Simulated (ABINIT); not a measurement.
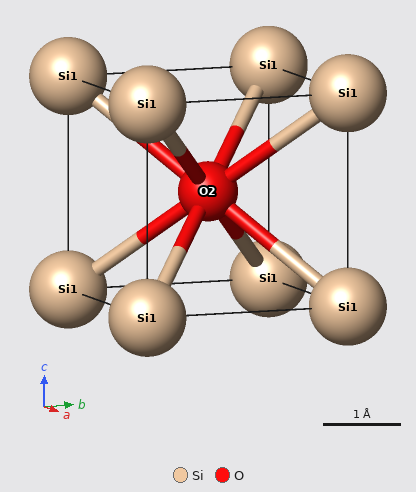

Fig. 1: The structure as given in the input (ball-and-stick view of the cell of the calculation, seen slightly off an axis; atoms are numbered from 1 in the order of the input). An atom can appear more than once, as a periodic image. Near neighbours in the periodic cell (some may lie outside the picture): Si has 8 O at 2.43 Å; O has 8 Si at 2.43 Å.

**SiO: geometry relaxation (part 1 of 2)**

- system: SiO (2 atoms in the cell)
- method: Kohn-Sham DFT of a periodic cell, PBE, PseudoDojo NC SR PBE v0.4 stringent, no spin polarisation (ABINIT 10.8.3)

The structure was built on a prototype by a generator; it need not be a known phase.

### The input
```
# Pseudopotentials
pp_dirpath "./"
pseudos "Si.upf, O.upf"

# Structure
acell 3*1.0
rprim
     5.3044045400     0.0000000000     0.0000000000
     0.0000000000     5.3044045400     0.0000000000
     0.0000000000     0.0000000000     5.3044045400
ntypat 2
znucl 14 8
natom 2
typat 1 2
chkprim 0
chksymtnons 0
tolsym 1.0e-6
xred
            0.0            0.0            0.0
            1/2            1/2            1/2

# Plane-wave basis
ecut 46.0
ecutsm 0.5

# k points
kptopt 1
ngkpt 7 7 7
nshiftk 1
shiftk 0.0 0.0 0.0

# Exchange and correlation
ixc 11

# Bands and occupations
nband 9
occopt 3
tsmear 0.05 eV

# SCF cycle
nstep 80
tolvrs 1.0e-12

# Output
iomode 3
prteig 0
prtebands 0
prtwf 0
prtden 0

# Relaxation
ionmov 2
optcell 2
ntime 50
tolmxf 2.0e-5
dilatmx 1.08
```

Run on 1 thread of Arm Neoverse V1, 24 GiB of memory available, shared host.

Command:
```bash
abinit run.abi > log 2>&1
```

### The program's output
```
.Version 10.8.3 of ABINIT
 Symmetries : space group Pm -3 m (#221); Bravais cP (primitive cubic)
================================================================================
 Values of the parameters that define the memory need of the present run
     intxc =       0    ionmov =       2      iscf =       7    lmnmax =       6
     lnmax =       6     mgfft =      36  mpssoang =       3    mqgrid =    3001
     natom =       2  nloc_mem =       1    nspden =       1   nspinor =       1
    nsppol =       1      nsym =      48    n1xccc =    2501    ntypat =       2
    occopt =       3   xclevel =       2
       mpw =        2837          nfft =       46656          nkpt =          20
================================================================================
================================================================================

--------------------------------------------------------------------------------
------------- Echo of variables that govern the present computation ------------
--------------------------------------------------------------------------------
 -outvars: echo values of preprocessed input variables --------
            acell      1.0000000000E+00  1.0000000000E+00  1.0000000000E+00 Bohr
              amu      2.80855000E+01  1.59994000E+01
          chkprim           0
      chksymtnons           0
          dilatmx      1.08000000E+00
             ecut      4.60000000E+01 Hartree
           ecutsm      5.00000000E-01 Hartree
           ionmov           2
              ixc          11
         kptrlatt        7    0    0      0    7    0      0    0    7
          kptrlen      3.71308318E+01
            natom           2
            nband           9
            ngfft          36      36      36
             nkpt          20
            nstep          80
             nsym          48
            ntime          50
           ntypat           2
           occopt           3
          optcell           2
           prtden           0
        prtebands           0
           prteig           0
            prtwf           0
            rprim      5.3044045400E+00  0.0000000000E+00  0.0000000000E+00
                       0.0000000000E+00  5.3044045400E+00  0.0000000000E+00
                       0.0000000000E+00  0.0000000000E+00  5.3044045400E+00
          spgroup         221
           tolmxf      2.00000000E-05
           tolsym      1.00000000E-06
           tolvrs      1.00000000E-12
           tsmear      1.83746611E-03 Hartree
            typat      1  2
           xangst      0.0000000000E+00  0.0000000000E+00  0.0000000000E+00
                       1.4034849990E+00  1.4034849990E+00  1.4034849990E+00
            xcart      0.0000000000E+00  0.0000000000E+00  0.0000000000E+00
                       2.6522022700E+00  2.6522022700E+00  2.6522022700E+00
             xred      0.0000000000E+00  0.0000000000E+00  0.0000000000E+00
                       5.0000000000E-01  5.0000000000E-01  5.0000000000E-01
            znucl       14.00000    8.00000

================================================================================

 chkinp: Checking input parameters for consistency.

================================================================================
== DATASET  1 ==================================================================

--- !DatasetInfo
iteration_state: {dtset: 1, }
dimensions: {natom: 2, nkpt: 20, mband: 9, nsppol: 1, nspinor: 1, nspden: 1, mpw: 2837, }
cutoff_energies: {ecut:  46.0, pawecutdg:  -1.0, }
electrons: {nelect:   1.00000000E+01, charge:   0.00000000E+00, occopt:   3.00000000E+00, tsmear:   1.83746611E-03, }
meta: {optdriver: 0, ionmov: 2, optcell: 2, iscf: 7, paral_kgb: 0, }
...

 Exchange-correlation functional for the present dataset will be:
  GGA: Perdew-Burke-Ernzerhof functional - ixc=11
  J.P.Perdew, K.Burke, M.Ernzerhof, PRL 77, 3865 (1996)

 Real(R)+Recip(G) space primitive vectors, cartesian coordinates (Bohr,Bohr^-1):
 R(1)=  5.3044045  0.0000000  0.0000000  G(1)=  0.1885226  0.0000000  0.0000000
 R(2)=  0.0000000  5.3044045  0.0000000  G(2)=  0.0000000  0.1885226  0.0000000
 R(3)=  0.0000000  0.0000000  5.3044045  G(3)=  0.0000000  0.0000000  0.1885226
 Unit cell volume ucvol=  1.4924848E+02 bohr^3
 Angles (23,13,12)=  9.00000000E+01  9.00000000E+01  9.00000000E+01 degrees

 getcut: wavevector=  0.0000  0.0000  0.0000  ngfft=  36  36  36
         ecut(hartree)=     53.654   => boxcut(ratio)=   2.05825

--- Pseudopotential description ------------------------------------------------
- pspini: atom type   1  psp file is ./Si.upf
  14.00000   4.00000  171031                  znucl, zion, pspdat
12 -101130 2 -1 1510                          pspcod,pspxc,lmax,lloc,mmax
     nproj     2     2     2

- pspini: atom type   2  psp file is ./O.upf
   8.00000   6.00000  171031                  znucl, zion, pspdat
12 -101130 2 -1 936                           pspcod,pspxc,lmax,lloc,mmax
     nproj     2     2     1

   1.55132702E+02                                ecore*ucvol(ha*bohr**3)
--------------------------------------------------------------------------------

================================================================================

=== [ionmov= 2] Broyden-Fletcher-Goldfarb-Shanno method (forces)
================================================================================

--- Iteration: ( 1/50) Internal Cycle: (1/1)
--------------------------------------------------------------------------------

---SELF-CONSISTENT-FIELD CONVERGENCE--------------------------------------------

--- !BeginCycle
iteration_state: {dtset: 1, itime: 1, icycle: 1, }
solver: {iscf: 7, nstep: 80, nline: 4, wfoptalg: 0, }
tolerances: {tolvrs: 1.00E-12, }
...

     iter   Etot(hartree)      deltaE(h)  residm     vres2
 ETOT  1  -20.570718439206    -2.057E+01 5.430E-02 7.042E+02
 ETOT  2  -20.160100235620     4.106E-01 1.482E-02 2.615E+03
 ETOT  3  -20.727263831018    -5.672E-01 1.227E-02 2.206E+01
 ETOT  4  -20.731280601494    -4.017E-03 3.363E-03 1.227E-01
 ETOT  5  -20.731288822126    -8.221E-06 2.634E-04 3.949E-02
 ETOT  6  -20.731295713411    -6.891E-06 1.030E-04 7.545E-04
 ETOT  7  -20.731295869325    -1.559E-07 8.783E-05 4.116E-06
 ETOT  8  -20.731295869206     1.192E-10 1.253E-05 2.643E-06
 ETOT  9  -20.731295869837    -6.308E-10 2.498E-05 4.895E-08
 ETOT 10  -20.731295869848    -1.184E-11 2.666E-06 1.449E-12
 ETOT 11  -20.731295869848     6.750E-14 7.069E-06 6.794E-12
 ETOT 12  -20.731295869848     1.421E-13 7.388E-07 1.343E-15

 At SCF step   12       vres2   =  1.34E-15 < tolvrs=  1.00E-12 =>converged.

 Cartesian components of stress tensor (hartree/bohr^3)
  sigma(1 1)=  3.22566694E-05  sigma(3 2)=  0.00000000E+00
  sigma(2 2)=  3.22566694E-05  sigma(3 1)=  0.00000000E+00
  sigma(3 3)=  3.22566694E-05  sigma(2 1)=  0.00000000E+00

--- !ResultsGS
iteration_state: {dtset: 1, itime: 1, icycle: 1, }
comment   : Summary of ground state results
lattice_vectors:
- [  5.3044045,   0.0000000,   0.0000000, ]
- [  0.0000000,   5.3044045,   0.0000000, ]
- [  0.0000000,   0.0000000,   5.3044045, ]
lattice_lengths: [   5.30440,    5.30440,    5.30440, ]
lattice_angles: [ 90.000,  90.000,  90.000, ] # degrees, (23, 13, 12)
lattice_volume:   1.4924848E+02
convergence: {deltae:  1.421E-13, res2:  1.343E-15, residm:  7.388E-07, diffor: null, }
etotal    :  -2.07312959E+01
entropy   :   0.00000000E+00
fermie    :   2.40366896E-01
cartesian_stress_tensor: # hartree/bohr^3
- [  3.22566694E-05,   0.00000000E+00,   0.00000000E+00, ]
- [  0.00000000E+00,   3.22566694E-05,   0.00000000E+00, ]
- [  0.00000000E+00,   0.00000000E+00,   3.22566694E-05, ]
pressure_GPa:  -9.4902E-01
xred      :
- [  0.0000E+00,   0.0000E+00,   0.0000E+00, Si]
- [  5.0000E-01,   5.0000E-01,   5.0000E-01,  O]
cartesian_forces: # hartree/bohr
- [ -0.00000000E+00,  -0.00000000E+00,  -0.00000000E+00, ]
- [ -0.00000000E+00,  -0.00000000E+00,  -0.00000000E+00, ]
force_length_stats: {min:   0.00000000E+00, max:   0.00000000E+00, mean:   0.00000000E+00, }
...

 Integrated electronic density in atomic spheres:
 ------------------------------------------------
 Atom  Sphere_radius  Integrated_density
    1        2.00000          1.52755806
    2        2.00000          5.98512494

---OUTPUT-----------------------------------------------------------------------

 Cartesian coordinates (xcart) [bohr]
  0.00000000000000E+00  0.00000000000000E+00  0.00000000000000E+00
  2.65220227000000E+00  2.65220227000000E+00  2.65220227000000E+00
 Reduced coordinates (xred)
  0.00000000000000E+00  0.00000000000000E+00  0.00000000000000E+00
  5.00000000000000E-01  5.00000000000000E-01  5.00000000000000E-01
 Cartesian forces (fcart) [Ha/bohr]; max,rms= 0.00000E+00 0.00000E+00 (free atoms)
 -0.00000000000000E+00 -0.00000000000000E+00 -0.00000000000000E+00
 -0.00000000000000E+00 -0.00000000000000E+00 -0.00000000000000E+00
 Gradient of E wrt nuclear positions in reduced coordinates (gred)
  0.00000000000000E+00  0.00000000000000E+00  0.00000000000000E+00
  0.00000000000000E+00  0.00000000000000E+00  0.00000000000000E+00
 Scale of Primitive Cell (acell) [bohr]
  1.00000000000000E+00  1.00000000000000E+00  1.00000000000000E+00
 Real space primitive translations (rprimd) [bohr]
  5.30440454000000E+00  0.00000000000000E+00  0.00000000000000E+00
  0.00000000000000E+00  5.30440454000000E+00  0.00000000000000E+00
  0.00000000000000E+00  0.00000000000000E+00  5.30440454000000E+00
 Unitary Cell Volume (ucvol) [Bohr^3]=  1.49248479130812E+02
 Angles (23,13,12)= [degrees]
  9.00000000000000E+01  9.00000000000000E+01  9.00000000000000E+01
 Lengths [Bohr]
  5.30440454000000E+00  5.30440454000000E+00  5.30440454000000E+00
 Stress tensor in cartesian coordinates (strten) [Ha/bohr^3]
  3.22566694453304E-05  0.00000000000000E+00  0.00000000000000E+00
  0.00000000000000E+00  3.22566694453226E-05  0.00000000000000E+00
  0.00000000000000E+00  0.00000000000000E+00  3.22566694453252E-05
 Total energy (etotal) [Ha]= -2.07312958698483E+01

--- Iteration: ( 2/50) Internal Cycle: (1/1)
--------------------------------------------------------------------------------

---SELF-CONSISTENT-FIELD CONVERGENCE--------------------------------------------

--- !BeginCycle
iteration_state: {dtset: 1, itime: 2, icycle: 1, }
solver: {iscf: 7, nstep: 80, nline: 4, wfoptalg: 0, }
tolerances: {tolvrs: 1.00E-12, }
...

     iter   Etot(hartree)      deltaE(h)  residm     vres2
 ETOT  1  -20.731083445034    -2.073E+01 1.226E-05 1.144E+00
 ETOT  2  -20.730565984921     5.175E-04 1.414E-06 3.449E+00
 ETOT  3  -20.731306440133    -7.405E-04 1.342E-05 3.506E-03
 ETOT  4  -20.731307172857    -7.327E-07 3.879E-07 1.210E-06
 ETOT  5  -20.731307172980    -1.232E-10 7.207E-07 8.173E-09
 ETOT  6  -20.731307172982    -1.680E-12 3.182E-07 5.886E-10
 ETOT  7  -20.731307172983    -9.024E-13 4.328E-07 5.711E-12
 ETOT  8  -20.731307172983     2.274E-13 2.193E-07 1.152E-14

 At SCF step    8       vres2   =  1.15E-14 < tolvrs=  1.00E-12 =>converged.

 Cartesian components of stress tensor (hartree/bohr^3)
  sigma(1 1)=  1.99073491E-05  sigma(3 2)=  0.00000000E+00
  sigma(2 2)=  1.99073491E-05  sigma(3 1)=  0.00000000E+00
  sigma(3 3)=  1.99073491E-05  sigma(2 1)=  0.00000000E+00

--- !ResultsGS
iteration_state: {dtset: 1, itime: 2, icycle: 1, }
comment   : Summary of ground state results
lattice_vectors:
- [  5.2992715,   0.0000000,   0.0000000, ]
- [  0.0000000,   5.2992715,   0.0000000, ]
- [  0.0000000,   0.0000000,   5.2992715, ]
lattice_lengths: [   5.29927,    5.29927,    5.29927, ]
lattice_angles: [ 90.000,  90.000,  90.000, ] # degrees, (23, 13, 12)
lattice_volume:   1.4881561E+02
convergence: {deltae:  2.274E-13, res2:  1.152E-14, residm:  2.193E-07, diffor: null, }
etotal    :  -2.07313072E+01
entropy   :   0.00000000E+00
fermie    :   2.41863582E-01
cartesian_stress_tensor: # hartree/bohr^3
- [  1.99073491E-05,   0.00000000E+00,   0.00000000E+00, ]
- [  0.00000000E+00,   1.99073491E-05,   0.00000000E+00, ]
- [  0.00000000E+00,   0.00000000E+00,   1.99073491E-05, ]
pressure_GPa:  -5.8569E-01
xred      :
- [  0.0000E+00,   0.0000E+00,   0.0000E+00, Si]
- [  5.0000E-01,   5.0000E-01,   5.0000E-01,  O]
cartesian_forces: # hartree/bohr
- [ -0.00000000E+00,  -0.00000000E+00,  -0.00000000E+00, ]
- [ -0.00000000E+00,  -0.00000000E+00,  -0.00000000E+00, ]
force_length_stats: {min:   0.00000000E+00, max:   0.00000000E+00, mean:   0.00000000E+00, }
...

 Integrated electronic density in atomic spheres:
 ------------------------------------------------
 Atom  Sphere_radius  Integrated_density
    1        2.00000          1.52532645
    2        2.00000          5.98341873

---OUTPUT-----------------------------------------------------------------------
```

Run time: the PBE cell relaxation behind this (2 atoms in its input) needed 46 s of wall time on one thread of Arm Neoverse V1. The machine was shared with other jobs, which can slow a run.
